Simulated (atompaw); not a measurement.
```json
{
 "Element": "platinum",
 "Generator": "atompaw 4.2.0.5",
 "Type": "PAW",
 "Functional": "PBE",
 "Relativity": "scalar-relativistic",
 "Frozen core": "[Xe] 4f14",
 "Valence charge": "10",
 "Reference configuration": "5d9 6s0.5 6p0 (charge +0.5)",
 "Partial waves": "6s (bound): rc 2.95 bohr; 6s channel at 0.75 Ry: rc 2.95 bohr; 6p (bound, empty): rc 2.95 bohr; 6p channel at 2.9 Ry: rc 2.95 bohr; 5d (bound): rc 2.95 bohr; 5d channel at 4 Ry: rc 2.95 bohr",
 "Local potential": "troulliermartins scheme with l = 3 at 0 Ry, radius 2.95 bohr",
 "Core correction": "smooth core density matched at 2.80 bohr",
 "Augmentation charge": "besselshape compensation charge, radius 2.40 bohr; PAW radius 2.95 bohr; waves and projectors: custom rrkj gramschmidtortho"
}
```

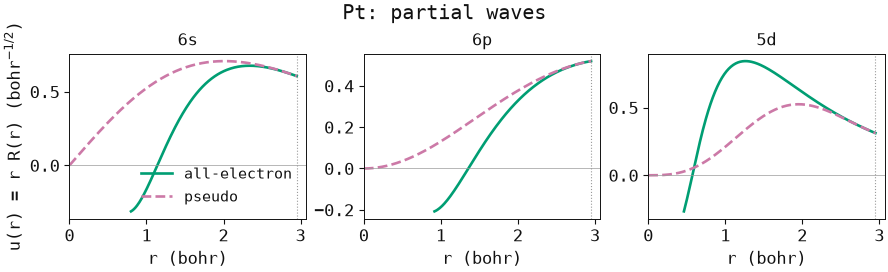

All-electron valence functions (solid) with their pseudo partners (dashed). Dotted lines mark the matching radii. The all-electron curves start outside the innermost oscillations, which aren't drawn.

Pseudo-waves: 6s has no node; 6p has no node; 5d has no node.

* Cutoffs needed: 12 Ry and 18 Ry (the cutoffs, on a coarse ladder, from which the occupation-weighted sum of valence levels, in a spherical-Bessel basis at the reference potential, stays within 10 and 1 mRy of its value at 400 Ry)
* Ghost test: no ghost state below the valence levels in the s, p, d, f channels (spherical-Bessel basis up to 400 Ry, 20 bohr box)
* Lowest eigenvalue of the overlap operator: 0.38 (s channel)
* Overlap eigenvalues printed by atompaw (projector basis): 0.00598, 0.153, 0.178, 0.703, 6.98, 38.4
* Share of each valence orbital outside the PAW sphere: 6s 39 %, 6p 76 %, 5d 6 %

Run time: the atompaw run behind this needed 23 s (wall time) on one thread (processor not recorded).
